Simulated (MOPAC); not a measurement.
# GeH$_{2}$F$_{2}$: frequency calculation (part 1 of 2)

The run: frequency calculation of GeH$_{2}$F$_{2}$. Method and program: PM6, closed shell (MOPAC 23.2.5).

The geometry was optimised with PM6.

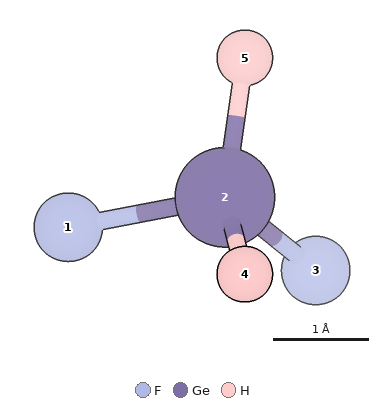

Fig. 1: The structure as given in the input (ball-and-stick view, seen at a tilt; atoms are numbered from 1 in the order of the input). Sticks mark near contacts.

### Input file (mol.mop)
```
PM6 THERMO FORCE AUX(PRECISION=9) THREADS=1
F2GeH2

F     -0.588993 +1     0.239821 +1     1.534561 +1
Ge     0.129519 +1    -0.079362 +1    -0.034596 +1
F     -0.984915 +1     0.702918 +1    -1.142009 +1
H     -0.018069 +1    -1.545480 +1    -0.266377 +1
H      1.388802 +1     0.718773 +1    -0.082745 +1
```

Launched with:
```bash
mopac mol.mop
```

### The program's output
```
MOPAC v23.2.5
PM6 CALCULATION RESULTS

 *  PM6        - The PM6 Hamiltonian to be used
 *  FORCE      - FORCE CALCULATION SPECIFIED
 *  THREADS=1  - MULTI-THREADING NOT USED
 *  AUX        - OUTPUT AUXILIARY INFORMATION
 *  THERMO     - THERMODYNAMIC QUANTITIES TO BE CALCULATED
PM6 THERMO FORCE AUX(PRECISION=9) THREADS=1
 F2GeH2

   ATOM   CHEMICAL          X               Y               Z
  NUMBER   SYMBOL      (ANGSTROMS)     (ANGSTROMS)     (ANGSTROMS)

     1       F         -0.58899300  *   0.23982100  *   1.53456100  *
     2      Ge          0.12951900  *  -0.07936200  *  -0.03459600  *
     3       F         -0.98491500  *   0.70291800  *  -1.14200900  *
     4       H         -0.01806900  *  -1.54548000  *  -0.26637700  *
     5       H          1.38880200  *   0.71877300  *  -0.08274500  *

          CARTESIAN COORDINATES

    NO.       ATOM           X           Y           Z

     1         F         -0.5890      0.2398      1.5346
     2        Ge          0.1295     -0.0794     -0.0346
     3         F         -0.9849      0.7029     -1.1420
     4         H         -0.0181     -1.5455     -0.2664
     5         H          1.3888      0.7188     -0.0827

           Empirical Formula: H2 F2 Ge  =     5 atoms

      MOLECULAR POINT GROUP   :   C2v

      RHF CALCULATION, NO. OF DOUBLY OCCUPIED LEVELS = 10

          HEAT OF FORMATION =    -129.031094 KCALS/MOLE

          CARTESIAN COORDINATE DERIVATIVES

   NUMBER  ATOM         X            Y            Z

     1       F     -0.001040    -0.009877     0.000013
     2      Ge     -0.003598     0.025816    -0.017430
     3       F      0.006022    -0.012560     0.000578
     4       H     -0.003373     0.001209     0.004506
     5       H      0.001989    -0.004589     0.012332

 DIPOLE           X         Y         Z       TOTAL
 POINT-CHG.     3.143    -3.943     0.000     5.042
 HYBRID        -0.431     0.541    -0.000     0.692
 SUM            2.712    -3.402    -0.000     4.351

          GRADIENT NORM =   0.03855

          MOLECULAR WEIGHT =  112.60

          ROTATIONAL CONSTANTS IN CM(-1)

          A =    0.47380312   B =    0.22423955   C =    0.16278124

           PRINCIPAL MOMENTS OF INERTIA IN UNITS OF 10**(-40)*GRAM-CM**2

          A =       59.0810   B =      124.8341   C =      171.9655

          ORIENTATION OF MOLECULE IN FORCE CALCULATION

    NO.       ATOM         X         Y         Z

     1          F      -1.5325   -0.2794   -0.0000
     2         Ge       0.2227   -0.2794   -0.0000
     3          F       0.6142    1.4315   -0.0000
     4          H       0.6361   -0.7982   -1.3360
     5          H       0.6361   -0.7982    1.3361

    FIRST DERIVATIVES WILL BE USED IN THE CALCULATION OF SECOND DERIVATIVES

          ESTIMATED TIME TO COMPLETE CALCULATION =        0.00 SECONDS

    FOR POINT-GROUP C2v  THERE ARE   4 UNIQUE SYMMETRY FUNCTIONS.

 STEP:   1 TIME =     0.00 SECS, INTEGRAL =      0.00 TIME LEFT: 172800.00
 STEP:   2 TIME =     0.00 SECS, INTEGRAL =      0.00 TIME LEFT: 172800.00
 STEP:   3 TIME =     0.00 SECS, INTEGRAL =      0.01 TIME LEFT: 172799.99
 STEP:   4 TIME =     0.00 SECS, INTEGRAL =      0.01 TIME LEFT: 172799.99
 STEP:   5 TIME =     0.00 SECS, INTEGRAL =      0.01 TIME LEFT: 172799.99
 STEP:   6 TIME =     0.00 SECS, INTEGRAL =      0.01 TIME LEFT: 172799.99
 STEP:   7                       INTEGRAL =      0.01 TIME LEFT: 172799.99
 STEP:   8                       INTEGRAL =      0.01 TIME LEFT: 172799.99
 STEP:   9                       INTEGRAL =      0.01 TIME LEFT: 172799.99
 STEP:  10 TIME =     0.00 SECS, INTEGRAL =      0.01 TIME LEFT: 172799.99
 STEP:  11 TIME =     0.00 SECS, INTEGRAL =      0.02 TIME LEFT: 172799.98
 STEP:  12 TIME =     0.00 SECS, INTEGRAL =      0.02 TIME LEFT: 172799.98
 STEP:  13                       INTEGRAL =      0.02 TIME LEFT: 172799.98
 STEP:  14                       INTEGRAL =      0.02 TIME LEFT: 172799.98
 STEP:  15                       INTEGRAL =      0.02 TIME LEFT: 172799.98

(To convert to Hartree/Bohr^2, multiply by (10^(-21) x N x a0^2)/(4.184 x 627.51) =  0.0642)

           FORCE MATRIX IN MILLIDYNES/ANGSTROM

                  F  1      Ge  2       F  3       H  4       H  5
 ------------------------------------------------------------------
     F    1   3.763568
    Ge    2   3.314784   8.268441
     F    3   0.180125   3.315155   3.763568
     H    4   0.256020   3.017046   0.256667   3.336272
     H    5   0.255732   3.016650   0.255877   0.190183   3.336272

          HEAT OF FORMATION =    -129.031094 KCALS/MOLE

          ZERO POINT ENERGY      12.659 KCAL/MOL

           NORMAL COORDINATE ANALYSIS (Total motion = 1 Angstrom)

   Root No.       1         2         3         4         5         6         7         8

                 1 A1      1 B1      1 A2      2 A1      1 B2      2 B2      3 A1      2 B1

                 183.4     518.6     604.2     623.3     625.9     757.8     786.5    2351.0

           1   -0.0714   -0.0000    0.0000    0.2063    0.1584   -0.0442    0.0317    0.0000
           2   -0.3265    0.0000   -0.0000   -0.0025    0.0061    0.0091    0.0001   -0.0000
           3    0.0000    0.0330   -0.0246   -0.0000   -0.0000   -0.0000    0.0000   -0.0011
           4   -0.0668    0.0000    0.0000   -0.0464   -0.0589    0.0020    0.0009    0.0000
           5    0.0839   -0.0000    0.0000    0.0583   -0.0469    0.0016   -0.0011    0.0000
           6   -0.0000   -0.0228    0.0000    0.0000   -0.0000   -0.0000   -0.0000   -0.0115
           7    0.3342    0.0000   -0.0000   -0.0436    0.0413   -0.0010   -0.0071   -0.0000
           8   -0.0032   -0.0000    0.0000   -0.2016    0.1531   -0.0451   -0.0309    0.0000
           9    0.0000    0.0330    0.0246   -0.0000    0.0000    0.0000    0.0000   -0.0011
          10   -0.0698    0.2552   -0.3718    0.1391    0.2376    0.3547   -0.2623   -0.1453
          11    0.0876   -0.3203   -0.2963   -0.1745    0.1894    0.2827    0.3292    0.1823
          12   -0.0060    0.1997    0.0000    0.1263    0.0000    0.0000   -0.2037    0.4345
          13   -0.0698   -0.2552    0.3718    0.1391    0.2376    0.3547   -0.2623    0.1453
          14    0.0876    0.3203    0.2963   -0.1745    0.1894    0.2827    0.3292   -0.1823
          15    0.0060    0.1997    0.0000   -0.1263    0.0000    0.0000    0.2037    0.4345

   Root No.       9

                 4 A1

                2404.4

           1   -0.0014
           2    0.0002
           3   -0.0000
           4   -0.0033
           5    0.0042
           6    0.0000
           7    0.0001
           8    0.0015
           9   -0.0000
          10    0.1332
          11   -0.1672
          12   -0.4474
          13    0.1332
          14   -0.1672
          15    0.4474

           MASS-WEIGHTED COORDINATE ANALYSIS (NORMAL COORDINATES)

   Root No.       1         2         3         4         5         6         7         8

                 1 A1      1 B1      1 A2      2 A1      1 B2      2 B2      3 A1      2 B1

                 183.4     518.6     604.2     623.3     625.9     757.8     786.5    2351.0

           1   -0.1378   -0.0000    0.0000    0.6128    0.5542   -0.2745    0.1997    0.0000
           2   -0.6299    0.0000   -0.0000   -0.0075    0.0213    0.0565    0.0004   -0.0000
           3    0.0000    0.2037   -0.1547   -0.0000   -0.0000   -0.0000    0.0000   -0.0070
           4   -0.2521    0.0000    0.0000   -0.2697   -0.4025    0.0240    0.0105    0.0000
           5    0.3163   -0.0000    0.0000    0.3384   -0.3208    0.0192   -0.0131    0.0000
           6   -0.0000   -0.2754    0.0000    0.0000   -0.0000   -0.0000   -0.0000   -0.1383
           7    0.6447    0.0000   -0.0000   -0.1294    0.1444   -0.0062   -0.0449   -0.0000
           8   -0.0063   -0.0000    0.0000   -0.5990    0.5355   -0.2802   -0.1946    0.0000
           9    0.0000    0.2037    0.1547   -0.0000    0.0000    0.0000    0.0000   -0.0069
          10   -0.0310    0.3633   -0.5396    0.0952    0.1915    0.5074   -0.3805   -0.2064
          11    0.0389   -0.4559   -0.4300   -0.1194    0.1526    0.4044    0.4774    0.2589
          12   -0.0027    0.2842    0.0000    0.0864    0.0000    0.0000   -0.2954    0.6171
          13   -0.0310   -0.3633    0.5396    0.0952    0.1915    0.5074   -0.3805    0.2064
          14    0.0389    0.4559    0.4300   -0.1194    0.1526    0.4044    0.4774   -0.2589
          15    0.0027    0.2842    0.0000   -0.0864    0.0000    0.0000    0.2954    0.6171

   Root No.       9

                 4 A1

                2404.4

           1   -0.0089
           2    0.0014
           3   -0.0000
           4   -0.0404
           5    0.0507
           6    0.0000
           7    0.0006
           8    0.0090
           9   -0.0000
          10    0.1896
          11   -0.2379
          12   -0.6366
          13    0.1896
          14   -0.2379
          15    0.6366

          DESCRIPTION OF VIBRATIONS

 VIBRATION          1    1A1         ATOM PAIR     ENERGY CONTRIBUTION    RADIAL
 FREQUENCY           183.36         Ge2 -- F 3         +30.5% ( 82.3%)      1.4%
 TRANSITION DIPOLE   1.4121         F 1 -- Ge2         +30.5% ( 82.3%)      1.4%
 TRAVEL (Ang.)       0.2079         Ge2 -- H 5         +19.5% ( 65.8%)     20.4%
 REDUCED MASS        8.5092         Ge2 -- H 4         +19.5% ( 65.8%)     20.4%
 EFFECTIVE MASS     40.1445
 FORCE CONSTANT      0.1686

 VIBRATION          2    1B1         ATOM PAIR     ENERGY CONTRIBUTION    RADIAL
 FREQUENCY           518.57         Ge2 -- H 4         +47.2% ( 84.8%)      9.0%
 TRANSITION DIPOLE   0.4278         Ge2 -- H 5         +47.2% ( 84.8%)      9.0%
 TRAVEL (Ang.)       0.3936         Ge2 -- F 3          +2.8% ( 20.7%)      0.0%
 REDUCED MASS        0.8395         F 1 -- Ge2          +2.8% ( 20.7%)      0.0%
 EFFECTIVE MASS      5.0168
 FORCE CONSTANT      0.1330

 VIBRATION          3    1A2         ATOM PAIR     ENERGY CONTRIBUTION    RADIAL
 FREQUENCY           604.23         Ge2 -- H 5         +49.9% ( 75.7%)      0.0%
 TRANSITION DIPOLE   0.0000         Ge2 -- H 4         +49.9% ( 75.7%)      0.0%
 TRAVEL (Ang.)       0.4829         F 1 -- Ge2          +0.1% (  3.6%)      0.0%
 REDUCED MASS        0.4786         Ge2 -- F 3          +0.1% (  3.6%)      0.0%
 EFFECTIVE MASS      1.3582
 FORCE CONSTANT      0.1030

 VIBRATION          4    2A1         ATOM PAIR     ENERGY CONTRIBUTION    RADIAL
 FREQUENCY           623.27         Ge2 -- F 3         +42.4% ( 71.0%)     86.7%
 TRANSITION DIPOLE   1.7031         F 1 -- Ge2         +42.4% ( 71.0%)     86.7%
 TRAVEL (Ang.)       0.1170         Ge2 -- H 4          +7.6% ( 30.0%)      9.6%
 REDUCED MASS        7.9076         Ge2 -- H 5          +7.6% ( 30.0%)      9.6%
 EFFECTIVE MASS     25.7608
 FORCE CONSTANT      1.8099

 VIBRATION          5    1B2         ATOM PAIR     ENERGY CONTRIBUTION    RADIAL
 FREQUENCY           625.93         F 1 -- Ge2         +37.8% ( 70.9%)     88.7%
 TRANSITION DIPOLE   2.1134         Ge2 -- F 3         +37.8% ( 70.9%)     88.7%
 TRAVEL (Ang.)       0.1113         Ge2 -- H 4         +12.2% ( 40.3%)      0.0%
 REDUCED MASS        8.6977         Ge2 -- H 5         +12.2% ( 40.3%)      0.0%
 EFFECTIVE MASS     27.4719
 FORCE CONSTANT      2.0078

 VIBRATION          6    2B2         ATOM PAIR     ENERGY CONTRIBUTION    RADIAL
 FREQUENCY           757.84         Ge2 -- H 4         +43.5% ( 56.5%)      0.0%
 TRANSITION DIPOLE   0.4015         Ge2 -- H 5         +43.5% ( 56.5%)      0.0%
 TRAVEL (Ang.)       0.3878         Ge2 -- F 3          +6.5% ( 21.9%)     98.5%
 REDUCED MASS        0.5918         F 1 -- Ge2          +6.5% ( 21.9%)     98.5%
 EFFECTIVE MASS      3.2398
 FORCE CONSTANT      0.2002

 VIBRATION          7    3A1         ATOM PAIR     ENERGY CONTRIBUTION    RADIAL
 FREQUENCY           786.51         Ge2 -- H 4         +46.9% ( 55.6%)      0.0%
 TRANSITION DIPOLE   0.4564         Ge2 -- H 5         +46.9% ( 55.6%)      0.0%
 TRAVEL (Ang.)       0.4196         Ge2 -- F 3          +3.1% ( 14.4%)     99.5%
 REDUCED MASS        0.4870         F 1 -- Ge2          +3.1% ( 14.4%)     99.5%
 EFFECTIVE MASS      1.9983
 FORCE CONSTANT      0.1775

 VIBRATION          8    2B1         ATOM PAIR     ENERGY CONTRIBUTION    RADIAL
 FREQUENCY          2351.02         Ge2 -- H 4         +50.0% ( 71.7%)     99.8%
 TRANSITION DIPOLE   0.0729         Ge2 -- H 5         +50.0% ( 71.7%)     99.8%
 TRAVEL (Ang.)       0.2368
 REDUCED MASS        0.5113
 EFFECTIVE MASS      1.3217
 FORCE CONSTANT      1.6652
```

The MOPAC run behind this (5 atoms in its input) took 0.06 s of wall time on one thread of Intel Xeon 6975P-C (Granite Rapids). The host was shared with other jobs.
